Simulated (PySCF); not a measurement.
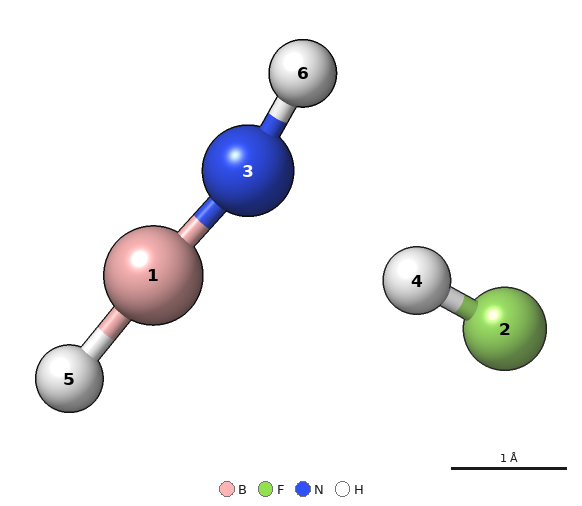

Atoms carry their numbers in the input. The computed structure is the end point of a PBE0-D4/def2-TZVP optimisation. No frequency run is at hand to confirm it as a minimum.

Estimate the angles N3–B1–H5, B1–N3–H6.

| angle | degrees |
| --- | --- |
| N3–B1–H5 | 176.8 |
| B1–N3–H6 | 166.4 |

The PBE0-D4/def2-TZVP run behind this (6 atoms in its input) needed 1.9 min on 4 threads of Arm Neoverse V1. The host was shared with other jobs.
